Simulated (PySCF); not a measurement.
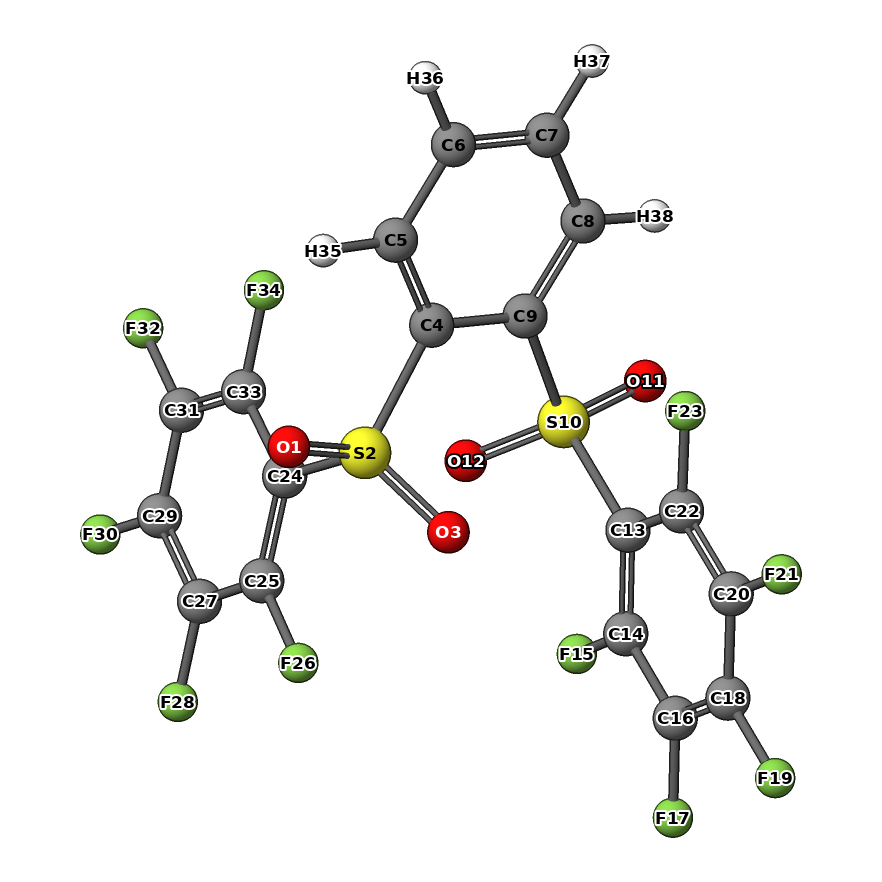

The questions are on isotropic NMR shieldings of the O atoms. The computed structure is the end point of a GFN2-xTB optimisation. No frequency run is at hand to confirm it as a minimum. Method: GIAO KT3/pcSseg-1 NMR shielding, non-relativistic, gas phase (PySCF 2.14.0).

List the isotropic NMR shieldings of the O atoms.

```
atom  σ (ppm)
  O1     98.3
  O3     80.7
 O11     98.3
 O12     80.6
```

The KT3/pcSseg-1 NMR shielding run behind this (38 atoms in its input) took 43 s of wall time on 2 threads of Intel Xeon Platinum 8488C, with a peak memory of 1.2 GiB. The host was shared with other jobs, which can slow a run.
